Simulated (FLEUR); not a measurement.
# Collinear magnetic orders of 1 ML V on Ta(001), 1 substrate layers with FLEUR, part 4 of 4

A self-consistent run ends on one state, which hangs on the start. Several orders of 1 ML V on Ta(001), 1 substrate layers are started in FLEUR and their energies compared.

FLEUR MaX-R8.1; PBE; all-electron FLAPW film, Dirac cores, scalar-relativistic bands.

So far, largest spin moment in the muffin-tin sphere (μB): step 2 (start 1: ferro +) 1.97; step 3 (order 2, typed as antiferro q=(0,1/2,0) +-) 1.58; step 4 (run 3 (antiferro q=(1/2,1/2,0) +-)) 1.59.

## 8. Spin–orbit coupling, moments along z

Level of this step: PBE; all-electron FLAPW film, Dirac cores, scalar-relativistic bands with spin-orbit coupling (FLEUR).

Spin–orbit coupling ties the spins to the lattice and lets orbital moments form.

A new self-consistent run of the start ferro +, with the moments along z.

inp.xml

```
<?xml version="1.0" encoding="UTF-8" standalone="no"?>
<fleurInput fleurInputVersion="0.39">
   <comment>
      TaV
   </comment>
   <calculationSetup>
      <cutoffs Kmax="3.6" Gmax="10.8" GmaxXC="10.8" numbands="80"/>
      <scfLoop itmax="120" minDistance="0.00002" maxIterBroyd="15" imix="Anderson" alpha="0.03" precondParam="0.0" spinf="2.0" sdNocoIR="T"/>
      <coreElectrons ctail="T" frcor="F" kcrel="0" coretail_lmax="0"/>
      <xcFunctional name="pbe" relativisticCorrections="F"/>
      <magnetism jspins="2"/>
      <soc l_soc="T" theta="0.0" phi="0.0" spav="F"/>
      <expertModes spex="0" secvar="F"/>
      <geometryOptimization l_f="F" forcealpha="1.0" forcemix="BFGS" epsdisp="0.00001" epsforce="0.00001"/>
      <ldaU l_linMix="F" mixParam="0.05" spinf="1.0"/>
   </calculationSetup>
   <cell>
      <bzIntegration valenceElectrons="40.0" mode="hist" fermiSmearingEnergy="0.00110248">
         <kPointListSelection listName="default-1"/>
         <xi:include xmlns:xi="http://www.w3.org/2001/XInclude" href="kpts.xml"> </xi:include>
      </bzIntegration>
      <xi:include xmlns:xi="http://www.w3.org/2001/XInclude" href="sym.xml"> </xi:include>
      <filmLattice scale="1.0" dVac="8.6" dTilda="11.1">
         <bravaisMatrixFilm>
            <row-1>    6.2409339100589758     0.0000000000000000</row-1>
            <row-2>    0.0000000000000000     6.2409339100589758</row-2>
         </bravaisMatrixFilm>
         <vacuumEnergyParameters vacuum="1" spinUp="-.25" spinDown="-.25"/>
         <vacuumEnergyParameters vacuum="2" spinUp="-.25" spinDown="-.25"/>
      </filmLattice>
   </cell>
   <atomSpecies>
      <species name="Tantalum (Ta)" element="Ta" atomicNumber="73">
         <mtSphere radius="2.49" gridPoints="823" logIncrement="0.016"/>
         <atomicCutoffs lmax="10" lnonsphr="8"/>
         <electronConfig flipSpins="F">
            <coreConfig>(1s1/2) (2s1/2) (2p1/2) (2p3/2) (3s1/2) (3p1/2) (3p3/2) (4s1/2) (3d3/2) (3d5/2) (4p1/2) (4p3/2) (4d3/2) (4d5/2)</coreConfig>
            <valenceConfig>(5s1/2) (5p1/2) (5p3/2) (6s1/2) (4f5/2) (4f7/2) (5d3/2) (5d5/2)</valenceConfig>
            <stateOccupation state="(5d3/2)" spinUp="0.600000" spinDown="0.600000"/>
            <stateOccupation state="(5d5/2)" spinUp="0.900000" spinDown="0.900000"/>
         </electronConfig>
         <energyParameters s="6" p="6" d="5" f="5"/>
         <lo type="SCLO" l="0" n="5" eDeriv="0"/>
         <lo type="SCLO" l="1" n="5" eDeriv="0"/>
         <lo type="SCLO" l="3" n="4" eDeriv="0"/>
      </species>
      <species name="Vanadium (1.501" element="V" atomicNumber="23">
         <mtSphere radius="2.49" gridPoints="823" logIncrement="0.015"/>
         <atomicCutoffs lmax="10" lnonsphr="8"/>
         <electronConfig flipSpins="F">
            <coreConfig>(1s1/2) (2s1/2) (2p1/2) (2p3/2)</coreConfig>
            <valenceConfig>(3s1/2) (3p1/2) (3p3/2) (4s1/2) (3d3/2) (3d5/2)</valenceConfig>
            <stateOccupation state="(3d3/2)" spinUp="0.6" spinDown="0.6"/>
            <stateOccupation state="(3d5/2)" spinUp="1.6505" spinDown="0.1495"/>
         </electronConfig>
         <energyParameters s="4" p="4" d="3" f="4"/>
         <lo type="SCLO" l="0" n="3" eDeriv="0"/>
         <lo type="SCLO" l="1" n="3" eDeriv="0"/>
      </species>
   </atomSpecies>
   <atomGroups>
      <atomGroup species="Tantalum (Ta)">
         <filmPos label="                   1">.0000000000 .0000000000 -1.4077308190</filmPos>
         <force calculate="T" relaxXYZ="TTT"/>
      </atomGroup>
      <atomGroup species="Vanadium (1.501">
         <filmPos label="                   2">1.000/2.000 1.000/2.000 1.4077308190</filmPos>
         <force calculate="T" relaxXYZ="TTT"/>
      </atomGroup>
   </atomGroups>
   <output dos="F" band="F" slice="F">
      <bandDOS minEnergy="-.5*Htr" maxEnergy="0.5*Htr" sigma="0.015" storeEVData="T"/>
      <plotting iplot="0" polar="F">
         <plot TwoD="T" vec1="  1.0  0.0  0.0" vec2="  0.0  1.0  0.0" vec3="  0.0  0.0  1.0" zero="  0.0  0.0 -0.5" file="plot"/>
      </plotting>
      <moessbauerParams electricFieldGradient="F" isomerShift="F" coreHyperfine="F" valenceHyperfine="F"/>
   </output>
</fleurInput>
```

crystal.txt

```
TaV
&input film=T cartesian=F /
3.30256000000  0.00000000000  0.00000000000
0.00000000000  3.30256000000  0.00000000000
0.00000000000  0.00000000000  1.00000000000
1.8897261246
1.0 1.0 1.0

2
73 0.00000000000  0.00000000000  -1.40773081900
23 0.50000000000  0.50000000000  1.40773081900 : 1.501

&soc 0.0000000 0.0000000 /
&kpt div1=8 div2=8 div3=1 gamma=T /
```

Started as:

```sh
$ OMP_NUM_THREADS=1 inpgen -f crystal.txt > inpgen.log  # inp.xml is then edited as shown
$ OMP_NUM_THREADS=1 mpirun -n 4 fleur_MPI > fleur.log
```

Output:

```text
[banner, memory and clock lines left out]
Welcome to FLEUR        (www.flapw.de)
      MaX-Release 8.1          (www.max-centre.eu)

 ========== k-point set info ==========
 Selected k-point list: default-1
 k-point list type: mesh
 0 x 0 x 0
 Number of k points: 20

 [... set-up left out ...]
 Iteration:     1   Distance:      14.68990084 me/bohr^3
 Iteration:     2   Distance:      11.98897981 me/bohr^3
 Iteration:     3   Distance:      10.89088579 me/bohr^3
 Iteration:     4   Distance:       6.01930053 me/bohr^3
 Iteration:     5   Distance:       5.19421606 me/bohr^3
 Iteration:     6   Distance:       5.79575983 me/bohr^3
 Iteration:     7   Distance:       2.73311983 me/bohr^3
 Iteration:     8   Distance:       2.75425212 me/bohr^3
 Iteration:     9   Distance:       2.20712302 me/bohr^3
 Iteration:    10   Distance:       2.02720180 me/bohr^3
[... 26 iterations left out ...]
 Iteration:    37   Distance:       0.00167745 me/bohr^3
 Iteration:    38   Distance:       0.00116231 me/bohr^3
 Iteration:    39   Distance:       0.00030299 me/bohr^3
 Iteration:    40   Distance:       0.00011410 me/bohr^3
 Iteration:    41   Distance:       0.00008883 me/bohr^3
 Iteration:    42   Distance:       0.00002246 me/bohr^3
 Iteration:    43   Distance:       0.00002171 me/bohr^3
 Iteration:    44   Distance:       0.00002189 me/bohr^3
 Iteration:    45   Distance:       0.00002231 me/bohr^3
 Iteration:    46   Distance:       0.00000930 me/bohr^3

 ********************************************************************
 Run finished successfully
 Stop message:
   all done
 ********************************************************************

--- out.xml (last complete iteration) ---
<iteration numberForCurrentRun="   46" overallNumber="   46">
         [... left out ...]
         <bandgap value="0.0000000000" units="eV"/>
         <sumValenceSingleParticleEnergies value="-41.5739891326" units="Htr"/>
         <FermiEnergy value="-0.1247921175" units="Htr"/>
         [... left out ...]
         <magneticMomentsInMTSpheres units="muBohr">
            <globalMagMoment atomType="1" vec="0.00000   0.00000  -0.33964"/>
            <globalMagMoment atomType="2" vec="0.00000   0.00000   1.97470"/>
         </magneticMomentsInMTSpheres>
         <orbitalMomentsInMTSpheres units="muBohr">
            <globalMagMoment atomType="1" vec="0.00000   0.00000   0.05044"/>
            <globalMagMoment atomType="2" vec="0.00000   0.00000  -0.11575"/>
         </orbitalMomentsInMTSpheres>
         [... left out ...]
         <totalEnergy value="   -16575.3207004290" units="Htr">
            <sumOfEigenvalues value="   -10160.9689442060">
               <coreElectrons value="-10119.3949550733"/>
               <valenceElectrons value="-41.5739891326"/>
            </sumOfEigenvalues>
         [... left out ...]
            <freeEnergy value="-16575.3209097543"/>
            <extrapolationTo0K value="-16575.3208050917"/>
         </totalEnergy>
         <densityConvergence units="me/bohr^3">
            <chargeDensity spin="1" distance="0.0000045131"/>
            <chargeDensity spin="2" distance="0.0000079867"/>
            <overallChargeDensity distance="0.0000090416"/>
            <spinDensity distance="0.0000093038"/>
         </densityConvergence>
      </iteration>
```

Elapsed: 79 s, on 4 MPI ranks of Intel Xeon 6975P-C (Granite Rapids), shared host; peak memory 0.47 GiB.

Spin moment in the muffin-tin sphere by atom:

```csv
atom,spin moment in the muffin-tin sphere (μB)
Ta1,-0.34
V2,1.97
```

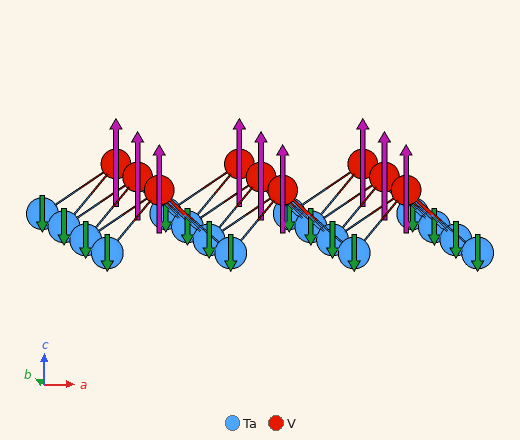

Spin moment in the muffin-tin sphere as arrows, the longest 1.97 μB. Up and down stand for the sign. Arrows give size and sign along the axis of quantisation, drawn up and down the page. Each arrow also spans its atom, so small moments look longer than they are. The two directions have two colours. 3×3×1 cells are drawn. Some periodic images of atoms are drawn too.

This step gave:

* free energy: -451037.4594 eV
* program's band gap on this mesh (in a metal only a level spacing): 0 eV
* magnetization: 1.626 μB
* final state: ferromagnetic, with opposed induced moments
* orbital moment along the spin: -0.1158 μB

Orbital moment in the sphere, along the spin axis by atom:

```csv
atom,"orbital moment in the sphere, along the spin axis (μB)"
Ta1,0.050
V2,-0.116
```

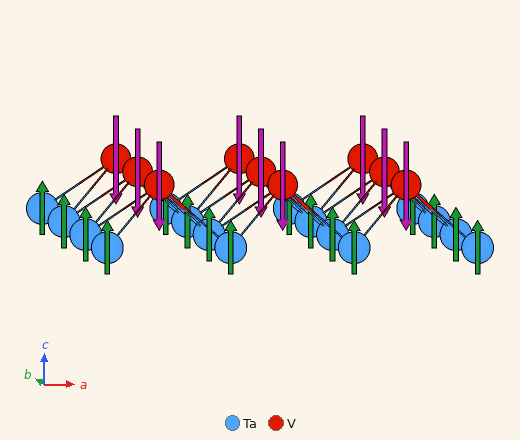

Orbital moment in the sphere, along the spin axis as arrows, the longest 0.116 μB. Up and down stand for the sign. Arrows give size and sign along the axis of quantisation, drawn up and down the page. Each arrow also spans its atom, so small moments look longer than they are. The two directions have two colours. 3×3×1 cells are drawn. Some periodic images of atoms are drawn too.

## 9. Results

```yaml
lowest_state_found: ferromagnetic (typed ferro +)
largest_site_spin_moment: 1.97 μB
next_finished_state: antiferromagnetic, 76.3 meV a seeded atom higher
energy_gained_by_spin_polarisation: 175 meV a seeded atom
orbital_moment_on_the_atom_of_largest_spin_along_its_spin_spin_orbit_run: -0.116 μB
```

**Reading.** The lowest state found is ferromagnetic, reached from the start ferro +, with moments up to 1.97 μB. The next finished state costs 76 meV a seeded atom. The orbital moment is antiparallel to the spin, as Hund's third rule has it for a shell under half filled. This is the lowest of 4 finished starts, no proof of the ground state. With one substrate layer the cell is a free-standing, unrelaxed film and no surface.

[Logs and program files are shortened in this print: banners, set-up blocks, solver, clock and traceback lines can be left out without a mark of their own.]

[Logs are printed without paths, hosts, clocks, repeated set-up lines and the standing remarks that a program may print on its own settings, such as how far it seeks lower states.]

[Hosts, paths, dates, database ids (printed as entryN), source tags and the programs' standing remarks are cut or masked in the printed files.]

[Where a cell is said to come from a database of computed structures, the database is the Materials Project.]
